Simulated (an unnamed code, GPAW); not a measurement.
**Preparing Li2Ti3O7 (P2_1/m) as a host crystal**

Before any defect goes in: Li2Ti3O7 (P2_1/m) at rest, and how it screens a charge.

Method: plane-wave PAW DFT, PBEsol; relaxation of the host's cell and atoms, in the first sound run; inputs show where later runs differ, in the unnamed code.

## Step 1: The starting structure

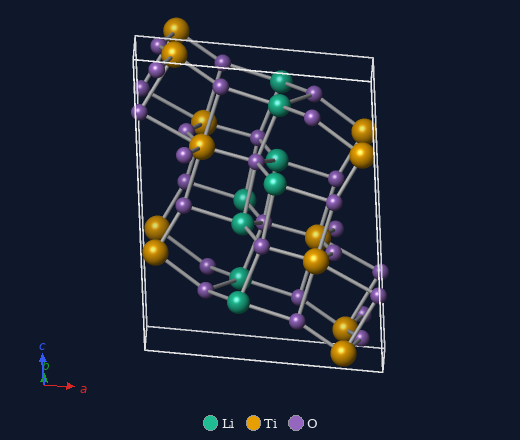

The starting structure, seen slightly off an axis (lithium teal, titanium orange, oxygen purple). 1×2×1 cells are drawn.

## Step 2: Host cell relaxation

Lattice and positions are set free, within the symmetry that the program keeps.

cell/input.yaml

```yaml
crystal:
  lattice:
    - [7.5304899, 0.0, 0.0]
    - [0.0, 3.7364143, 0.0]
    - [-1.219009, 0.0, 9.2761538]
  atoms:
    - { symbol: Li, position: [0.59972599, 0.75, 0.82565553] }
    - { symbol: Li, position: [0.40027401, 0.25, 0.17434447] }
    - { symbol: Li, position: [0.4251906, 0.75, 0.40531992] }
    - { symbol: Li, position: [0.5748094, 0.25, 0.59468008] }
    - { symbol: Ti, position: [0.16530445, 0.75, 0.96800215] }
    - { symbol: Ti, position: [0.83469555, 0.25, 0.03199785] }
    - { symbol: Ti, position: [0.26609416, 0.75, 0.65864385] }
    - { symbol: Ti, position: [0.73390584, 0.25, 0.34135615] }
    - { symbol: Ti, position: [0.05190115, 0.75, 0.27838162] }
    - { symbol: Ti, position: [0.94809885, 0.25, 0.72161838] }
    - { symbol: O, position: [0.25761521, 0.75, 0.16442285] }
    - { symbol: O, position: [0.74238479, 0.25, 0.83557715] }
    - { symbol: O, position: [0.17914751, 0.75, 0.44990653] }
    - { symbol: O, position: [0.82085249, 0.25, 0.55009347] }
    - { symbol: O, position: [0.49253425, 0.75, 0.62451506] }
    - { symbol: O, position: [0.50746575, 0.25, 0.37548494] }
    - { symbol: O, position: [0.35527731, 0.75, 0.87196184] }
    - { symbol: O, position: [0.64472269, 0.25, 0.12803816] }
    - { symbol: O, position: [0.00777775, 0.75, 0.75771792] }
    - { symbol: O, position: [0.99222225, 0.25, 0.24228208] }
    - { symbol: O, position: [0.80336879, 0.75, 0.33491074] }
    - { symbol: O, position: [0.19663121, 0.25, 0.66508926] }
    - { symbol: O, position: [0.90567486, 0.75, 0.04854716] }
    - { symbol: O, position: [0.09432514, 0.25, 0.95145284] }
basis:
  ecutwfc: 420
  xc_grid: 2
hamiltonian:
  xc: pbesol
kpoints:
  mp_grid: { grid: [4, 8, 3] }
scf:
  occupations: { method: fixed }
  max_iter: 100
relax:
  f_tol: 0.005
  max_steps: 60
  cell: {}
output:
  forces: true
  stress: true
checkpoint:
  write: "../cell.run"
  compress: false
  write_wavefunctions: false
  write_every: 100000
```

Launch:

```
> dft run input.yaml --threads 8 --pin off --max-ram 14131MiB --backend cpu --events-out ev --progress --plain --runs-dir out
```

Numbers of over 12 decimals in the logs are rounded to 6 here.

The program printed:

```text
[... repeated set-up lines and file paths are left out, and long positions are rounded to six places ...]
Engine: dft, x86_64-unknown-linux-gnu
Pseudopotentials: kind: paw
Pseudopotential: Li, paw, valence charge 3, recommended cutoff 420 eV (normal), Li.paw
Pseudopotential: Ti, paw, valence charge 12, recommended cutoff 420 eV (normal), Ti.paw
Pseudopotential: O, paw, valence charge 6, recommended cutoff 420 eV (normal), O.paw
Functional definition: PBEsol
  exchange = pbesol_x
  correlation = pbesol_c
Crystal: 24 atoms, lattice volume = 261.003 Å³
Basis set: ecut = 420 eV, 5115 PW (Γ), exchange–correlation on 108×50×128 points (8 copies of the dense FFT grid, shifted against one another)
Bands: 108, of which v1, the nominal top of the filled ones, is band 84 counted from 1 (83 counted from 0)
Symmetry: 4 space group operations
Space group: P21/m (ITA 11), of the structure as read, at distance tolerance 6.4e-5 Å
k-points: 35 of 96
Non-local potential: Li, projectors of the file, l = 0: 3, l = 1: 2, l = 2: 1
Non-local potential: Ti, projectors of the file, l = 0: 3, l = 1: 2, l = 2: 3, l = 3: 1
Non-local potential: O, projectors of the file, l = 0: 2, l = 1: 2, l = 2: 1
PAW form: soft (Blöchl's): semilocal exchange-correlation on the pseudo side does not see the compensation charge
PAW frozen core: Ti, regenerated for the run's functional, and the local potential with it (the file was generated under x = pbe(κ = 0.804, μ = 0.219515), c = pbe(β = 0.066725))
PAW frozen core: O, regenerated for the run's functional, and the local potential with it (the file was generated under x = pbe(κ = 0.804, μ = 0.219515), c = pbe(β = 0.066725))
PAW one-centre angular grid: Li, 110 points (default); XC on 64 Gauss nodes
PAW one-centre angular grid: Ti, 590 points (default); XC on 64 Gauss nodes
PAW one-centre angular grid: O, 110 points (default); XC on 64 Gauss nodes
Initial density: superposition of atomic densities (neutral atoms: chi_scale 0, normalization atom), corrected by the library's trained network
Initial wavefunctions: pseudopotential atomic-orbital guess
Functional: x = pbesol(κ = 0.804, μ = 0.123457), c = pbesol(β = 0.046)
SCF iter   1: F=—  HF=-23541.154683 eV  |F-HF|=—  |Δ(HF+E_count)|=         —  Δρ=1.63e-2  dr2=6.19e-1  ethr=1.77e-3  ⟨swp⟩=3.5  Hψ=11543  notcnv=0  defer=720
preconditioner: auto → Resta (q_TF=auto, 2.535 Å⁻¹)  ε∞=6.8  [insulator: Δε(μ)=2.926 eV  Ē_g=10.136 eV  n_scr=78 (ndim 8)  ℏωp=24.3 eV  f_vac=0.091  ε∞_Penn≈6.8]
SCF iter   2: F=—  HF=-23541.056140 eV  |F-HF|=—  |Δ(HF+E_count)|=   9.85e-2  Δρ=8.21e-3  dr2=1.71e-1  ethr=3.68e-4  ⟨swp⟩=2.3  Hψ=5860  notcnv=0  defer=758
SCF iter   3: F=—  HF=-23541.027141 eV  |F-HF|=—  |Δ(HF+E_count)|=   2.90e-2  Δρ=2.30e-3  dr2=1.11e-2  ethr=1.02e-4  ⟨swp⟩=2.0  Hψ=4673  notcnv=0  defer=616
automatic band count: iteration 3 solves 104 bands in place of 108: the levels show a gap, and the empty bands left out lie too high to hold charge; the band table lists the bands solved (type scf.n_extra_bands for more)
SCF iter   4: F=—  HF=-23541.025053 eV  |F-HF|=—  |Δ(HF+E_count)|=   2.09e-3  Δρ=6.63e-4  dr2=9.75e-4  ethr=6.61e-6  ⟨swp⟩=2.7  Hψ=5585  notcnv=0  defer=630
SCF iter   5: F=—  HF=-23541.025076 eV  |F-HF|=—  |Δ(HF+E_count)|=   2.30e-5  Δρ=3.41e-4  dr2=3.64e-4  ethr=5.80e-7  ⟨swp⟩=2.0  Hψ=5109  notcnv=0  defer=612
SCF iter   6: F=—  HF=-23541.025047 eV  |F-HF|=—  |Δ(HF+E_count)|=   2.93e-5  Δρ=8.27e-5  dr2=2.07e-5  ethr=2.17e-7  ⟨swp⟩=2.0  Hψ=4622  notcnv=0  defer=527
SCF iter   7: F=—  HF=-23541.024548 eV  |F-HF|=—  |Δ(HF+E_count)|=   4.99e-4  Δρ=8.58e-5  dr2=2.03e-5  ethr=1.23e-8  ⟨swp⟩=2.0  Hψ=6300  notcnv=0  defer=527
SCF iter   8: F=—  HF=-23541.024546 eV  |F-HF|=—  |Δ(HF+E_count)|=   2.15e-6  Δρ=2.08e-5  dr2=1.40e-6  ethr=1.21e-8  ⟨swp⟩=2.0  Hψ=4786  notcnv=0  defer=527
SCF iter   9: F=—  HF=-23541.024546 eV  |F-HF|=—  |Δ(HF+E_count)|=   3.27e-7  Δρ=9.26e-6  dr2=3.10e-7  ethr=8.31e-10  ⟨swp⟩=2.0  Hψ=4583  notcnv=0  defer=527
SCF iter  10: F=—  HF=-23541.024547 eV  |F-HF|=—  |Δ(HF+E_count)|=   1.05e-7  Δρ=6.24e-6  dr2=1.11e-7  ethr=5.95e-11  ⟨swp⟩=4.0  Hψ=11346  notcnv=0
SCF iter  11: F=-23541.024546 eV  HF=-23541.024547 eV  |F-HF|=5.50e-8  |Δ(HF+E_count)|=   3.01e-8  Δρ=5.02e-6  dr2=7.36e-8  ethr=5.95e-11  ⟨swp⟩=4.0  Hψ=11252  notcnv=0
SCF 1 converged in 11 iterations: F = -23541.024546 eV  dr2 = 7.36e-8
  greatest PAW one-centre occupation: 1.000 electrons in one spin orbital (limit 2), on the Li atom at site 3 (counted from 0), in its partial waves of l = 0
relax step   1: F+E_penalty+E_count = -23541.02454650 eV  Δ(F+E_penalty+E_count) = +0.000e0 eV  max|allowed force component| = 2.965e-1 eV/Å  Δτ_max = 0.0000 Å  P = -2.039 GPa  Ω = 261.003 Å³  (11 SCF iters, dr2 threshold 1.00e-7 eV, accepted)
[... the SCF cycles and remarks between the steps are left out from here to the last step ...]
relax step   2: F+E_penalty+E_count = -23541.05109121 eV  Δ(F+E_penalty+E_count) = -2.654e-2 eV  max|allowed force component| = 1.190e-1 eV/Å  Δτ_max = 0.0091 Å  P = -0.551 GPa  Ω = 259.495 Å³  energy of the carried Pulay correction = +6.368e-3 eV  (7 SCF iters, dr2 threshold 2.40e-6 eV, accepted)
relax step   3: F+E_penalty+E_count = -23541.05550036 eV  Δ(F+E_penalty+E_count) = -4.409e-3 eV  max|allowed force component| = 1.686e-2 eV/Å  Δτ_max = 0.0050 Å  P = +0.046 GPa  Ω = 258.953 Å³  energy of the carried Pulay correction = +8.662e-3 eV  (6 SCF iters, dr2 threshold 1.05e-6 eV, accepted)
relax step   4: F+E_penalty+E_count = -23541.05554205 eV  Δ(F+E_penalty+E_count) = -4.169e-5 eV  max|allowed force component| = 1.374e-2 eV/Å  Δτ_max = 0.0013 Å  P = +0.040 GPa  Ω = 258.980 Å³  energy of the carried Pulay correction = +8.548e-3 eV  (7 SCF iters, dr2 threshold 2.58e-8 eV, accepted)
relax step   5: F+E_penalty+E_count = -23541.05535280 eV  Δ(F+E_penalty+E_count) = +1.893e-4 eV  max|allowed force component| = 1.219e-2 eV/Å  Δτ_max = 0.0038 Å  P = -0.005 GPa  Ω = 259.058 Å³  energy of the carried Pulay correction = +8.217e-3 eV  (8 SCF iters, dr2 threshold 1.46e-8 eV, accepted)
relax step   6: F+E_penalty+E_count = -23541.05549557 eV  Δ(F+E_penalty+E_count) = -1.428e-4 eV  max|allowed force component| = 1.307e-2 eV/Å  Δτ_max = 0.0025 Å  P = -0.007 GPa  Ω = 259.029 Å³  energy of the carried Pulay correction = +8.340e-3 eV  (8 SCF iters, dr2 threshold 9.28e-9 eV, accepted)
relax step   7: F+E_penalty+E_count = -23541.05567683 eV  Δ(F+E_penalty+E_count) = -1.813e-4 eV  max|allowed force component| = 2.187e-3 eV/Å  Δτ_max = 0.0011 Å  P = +0.004 GPa  Ω = 258.994 Å³  energy of the carried Pulay correction = +8.487e-3 eV  (7 SCF iters, dr2 threshold 1.07e-8 eV, accepted)
relax step   8: F+E_penalty+E_count = -23541.04759863 eV  Δ(F+E_penalty+E_count) = +8.078e-3 eV  max|allowed force component| = 2.134e-3 eV/Å  Δτ_max = 0.0000 Å  P = -0.054 GPa  Ω = 258.994 Å³  stress off target by 6.34e-2 GPa  SCF on the basis re-selected at this cell (its energy is not comparable with the rows above)  (6 SCF iters)
relax step   9: F+E_penalty+E_count = -23541.04816047 eV  Δ(F+E_penalty+E_count) = -5.618e-4 eV  max|allowed force component| = 3.141e-3 eV/Å  Δτ_max = 0.0008 Å  P = +0.003 GPa  Ω = 258.867 Å³  energy of the carried Pulay correction = +5.395e-4 eV  (7 SCF iters, dr2 threshold 1.00e-8 eV, accepted)
iter 1 solved again at ethr=1.97e-8 eV; its pass at ethr=3.10e-3 eV (dr2=3.31e-5 eV) is discarded
SCF iter   1: F=—  HF=-23541.047926 eV  |F-HF|=—  |Δ(HF+E_count)|=         —  Δρ=6.98e-6  dr2=2.86e-8  ethr=1.97e-8  ⟨swp⟩=3.7  Hψ=21218  notcnv=0  defer=770
SCF iter   2: F=—  HF=-23541.047439 eV  |F-HF|=—  |Δ(HF+E_count)|=   4.87e-4  Δρ=3.62e-6  dr2=1.30e-8  ethr=1.71e-11  ⟨swp⟩=3.0  Hψ=8697  notcnv=0  defer=732
SCF iter   3: F=—  HF=-23541.047439 eV  |F-HF|=—  |Δ(HF+E_count)|=   4.38e-9  Δρ=1.97e-6  dr2=2.71e-9  ethr=7.75e-12  ⟨swp⟩=2.0  Hψ=4557  notcnv=0  defer=732
SCF iter   4: F=—  HF=-23541.047439 eV  |F-HF|=—  |Δ(HF+E_count)|=   2.89e-9  Δρ=7.93e-7  dr2=1.24e-9  ethr=1.61e-12  ⟨swp⟩=2.0  Hψ=4812  notcnv=0  defer=732
SCF iter   5: F=—  HF=-23541.047439 eV  |F-HF|=—  |Δ(HF+E_count)|=  4.00e-10  Δρ=2.87e-7  dr2=3.33e-10  ethr=1.00e-12  ⟨swp⟩=2.0  Hψ=4554  notcnv=0  defer=732
SCF iter   6: F=-23541.047439 eV  HF=-23541.047439 eV  |F-HF|=3.64e-12  |Δ(HF+E_count)|=  1.09e-11  Δρ=1.35e-7  dr2=8.50e-11  ethr=1.00e-12  ⟨swp⟩=4.0  Hψ=11247  notcnv=0
SCF 10 converged in 6 iterations: F = -23541.047439 eV  dr2 = 8.50e-11
relax step  10: F+E_penalty+E_count = -23541.04743869 eV  Δ(F+E_penalty+E_count) = +7.218e-4 eV  max|allowed force component| = 3.164e-3 eV/Å  Δτ_max = 0.0000 Å  P = +0.001 GPa  Ω = 258.867 Å³  stress off target by 1.15e-2 GPa  SCF on the basis re-selected at this cell (its energy is not comparable with the rows above)  (6 SCF iters)
basis re-selected at this cell: Δ(F+E_penalty+E_count) = +7.218e-4 eV, ΔP = -0.002 GPa vs the last step (what re-selecting the basis moved, of the pressure what is left beyond the Pulay correction that the steps carried, after the strain that the cell walked [...]
SCF converged after 6 iterations
Free energy (F): -23541.047439 eV
Harris-Foulkes:  -23541.047439 eV  (|F-HF|=3.64e-12)
Internal energy: -23541.047439 eV  (E = F + TS)
E sigma→0 (E₀):  -23541.047439 eV
Fermi energy:    5.977090 eV
--- Per-component energies (eV) ---
  E_band       = -1770.596282
  E_kinetic    = 4181.295385
  E_local      = -13773.324221  (includes V_loc(G=0)·N_el)
  E_nonlocal   = 569.376116
  E_hartree    = 5453.698328
  E_xc         = -1652.815999
  E_vxc        = -2106.461004  (∫ρ·V_xc dr)
  E_paw        = -8333.281321  (= ΣΔE_a)
  E_vpaw       = -1548.914573  (= ΣTr[D̂ρ^β])
  E_aug_tail   = 0.035502  (compensation charges beyond the density's cutoff)
  E_ewald      = -9987.361566
  E_core_change = 1.330337  (= ΣΔE_core)
  E_smearing   = -0.000000  (= −TS)
  E_closure    = -0.000000  (closes the sum)
  Σ components = -23541.047439   (vs F -23541.047439, Δ=0.00e0)
--- Forces (eV/Å), atoms counted from 1 ---
  atom   1  Li    -0.00088660     0.00000000    -0.00102694
  atom   2  Li     0.00088660    -0.00000000     0.00102694
  atom   3  Li     0.00054592    -0.00000000    -0.00107205
  atom   4  Li    -0.00054592     0.00000000     0.00107205
  atom   5  Ti     0.00058707    -0.00000000     0.00016644
  atom   6  Ti    -0.00058707     0.00000000    -0.00016644
  atom   7  Ti     0.00145834     0.00000000    -0.00162949
  atom   8  Ti    -0.00145834    -0.00000000     0.00162949
  atom   9  Ti    -0.00059756    -0.00000000     0.00316382
  atom  10  Ti     0.00059756     0.00000000    -0.00316382
  atom  11  O      0.00003082    -0.00000000    -0.00160863
  atom  12  O     -0.00003082     0.00000000     0.00160863
  atom  13  O     -0.00169016    -0.00000000     0.00009938
  atom  14  O      0.00169016     0.00000000    -0.00009938
  atom  15  O      0.00003754     0.00000000     0.00069287
  atom  16  O     -0.00003754    -0.00000000    -0.00069287
  atom  17  O     -0.00119367    -0.00000000     0.00113625
  atom  18  O      0.00119367     0.00000000    -0.00113625
  atom  19  O      0.00091538     0.00000000     0.00010637
  atom  20  O     -0.00091538    -0.00000000    -0.00010637
  atom  21  O     -0.00004300     0.00000000    -0.00090329
  atom  22  O      0.00004300    -0.00000000     0.00090329
  atom  23  O      0.00096319     0.00000000    -0.00006416
  atom  24  O     -0.00096319    -0.00000000     0.00006416
  max |Σ_I F_I| component: 5.42e-19 eV/Å
--- Stress (GPa, compression-positive) ---
       -0.008991       0.000000      -0.002827
        0.000000       0.011452      -0.000000
       -0.002824      -0.000000       0.001670
  P = ⅓ Tr σ = 0.0014 GPa (0.014 kbar)
--- Relaxed structure (8 steps of the walk, 8 accepted, 2 SCFs on fresh bases) ---
  F+E_penalty+E_count = -23541.04743869 eV   max|allowed force component| = 3.164e-3 eV/Å   (the final SCF, on the basis selected at the relaxed cell)
  cell:  # Å, volume = 258.8669 Å³
    - [7.519551, -1.1982754573123708e-18, 0.00539655]
    - [-5.945501041095589e-19, 3.725680, 3.219695070926667e-18]
    - [-1.210591, 8.187301016077944e-18, 9.239281]
  atoms:
    - { symbol: Li, position: [0.600474, 0.75, 0.825925] }
    - { symbol: Li, position: [0.399526, 0.25, 0.174075] }
    - { symbol: Li, position: [0.424625, 0.75, 0.405356] }
    - { symbol: Li, position: [0.575375, 0.25, 0.594644] }
    - { symbol: Ti, position: [0.164258, 0.75, 0.967921] }
    - { symbol: Ti, position: [0.835742, 0.25, 0.032079] }
    - { symbol: Ti, position: [0.265644, 0.75, 0.659317] }
    - { symbol: Ti, position: [0.734356, 0.25, 0.340683] }
    - { symbol: Ti, position: [0.051319, 0.75, 0.278643] }
    - { symbol: Ti, position: [0.948681, 0.25, 0.721357] }
    - { symbol: O, position: [0.256155, 0.75, 0.164314] }
    - { symbol: O, position: [0.743845, 0.25, 0.835686] }
    - { symbol: O, position: [0.177509, 0.75, 0.450101] }
    - { symbol: O, position: [0.822491, 0.25, 0.549899] }
    - { symbol: O, position: [0.491031, 0.75, 0.624630] }
    - { symbol: O, position: [0.508969, 0.25, 0.375370] }
    - { symbol: O, position: [0.353862, 0.75, 0.872055] }
    - { symbol: O, position: [0.646138, 0.25, 0.127945] }
    - { symbol: O, position: [0.007370, 0.75, 0.758008] }
    - { symbol: O, position: [0.992630, 0.25, 0.241992] }
    - { symbol: O, position: [0.803263, 0.75, 0.334944] }
    - { symbol: O, position: [0.196737, 0.25, 0.665056] }
    - { symbol: O, position: [0.905170, 0.75, 0.048298] }
    - { symbol: O, position: [0.094830, 0.25, 0.951702] }
```

Run time: 62 s. Hardware: 8 threads of Intel Xeon Platinum 8488C (Sapphire Rapids), shared host; peak memory 1.9 GiB; 7.6 min of CPU time.

The steps of the relaxation:

| step | energy less that of the first step (eV) | largest force component (eV/Å) | pressure (GPa) | volume (Å³) |
| --- | --- | --- | --- | --- |
| 1 | 0.0000 | 0.2965 | -2.04 | 261.00 |
| 2 | -0.0265 | 0.1190 | -0.55 | 259.49 |
| 3 | -0.0310 | 0.0169 | 0.05 | 258.95 |
| 4 | -0.0310 | 0.0137 | 0.04 | 258.98 |
| 5 | -0.0308 | 0.0122 | -0.01 | 259.06 |
| 6 | -0.0310 | 0.0131 | -0.01 | 259.03 |
| 7 | -0.0311 | 0.0022 | 0.00 | 258.99 |
| 8 | -0.0231 | 0.0021 | -0.05 | 258.99 |
| 9 | -0.0236 | 0.0031 | 0.00 | 258.87 |
| 10* | -0.0229 | 0.0032 | 0.00 | 258.87 |

Relaxation steps marked * repeat the geometry before them on a plane-wave basis chosen anew for their cell, so energy and pressure can jump there. The log counts 2 steps on a newly chosen plane-wave basis, not all of them marked here; energy and pressure can jump at such steps.

Forces are held to the 4 operations that the run works with; a distortion that breaks them can't arise in this run.

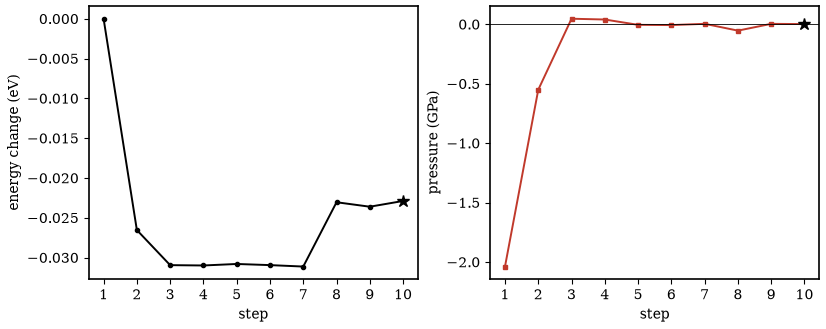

Energy and pressure along the relaxation. Stars mark steps on a basis chosen anew.

| cell as run | before | after | change |
| --- | --- | --- | --- |
| a (Å) | 7.530 | 7.520 | -0.1 % |
| b (Å) | 3.736 | 3.726 | -0.3 % |
| c (Å) | 9.356 | 9.318 | -0.4 % |
| β (°) | 97.49 | 97.42 | -0.1 % |
| volume (Å³/atom) | 10.88 | 10.79 | -0.8 % |

The atoms that moved most (Å, as changes of fractional coordinates times the final cell):

| atom | dx | dy | dz | length |
| --- | --- | --- | --- | --- |
| O14 | 0.013 | 0.000 | -0.002 | 0.013 |
| O13 | -0.013 | 0.000 | 0.002 | 0.013 |
| O15 | -0.011 | 0.000 | 0.001 | 0.011 |
| O16 | 0.011 | 0.000 | -0.001 | 0.011 |
| O11 | -0.011 | 0.000 | -0.001 | 0.011 |
| O12 | 0.011 | 0.000 | 0.001 | 0.011 |
| O17 | -0.011 | 0.000 | 0.001 | 0.011 |
| O18 | 0.011 | 0.000 | -0.001 | 0.011 |

Numbers from this step:

```
pressure : 0.001377 GPa
```

The relaxation ends with a largest force component of 0.0032 eV/Å and a pressure of 0.00 GPa.

[end of part 1 of 3]

[Logs are printed without paths, hosts, clocks, repeated set-up lines and the standing remarks that a program may print on its own settings, such as how far it seeks lower states.]

[Hosts, paths, dates, database ids (printed as entryN), source tags and the programs' standing remarks are cut or masked in the printed files.]

[Runs of the host that timed out are not shown.]

[For some hosts the program warned that the k-mesh of the response run may be too coarse for force constants and the static dielectric constant; such warnings are not always shown.]
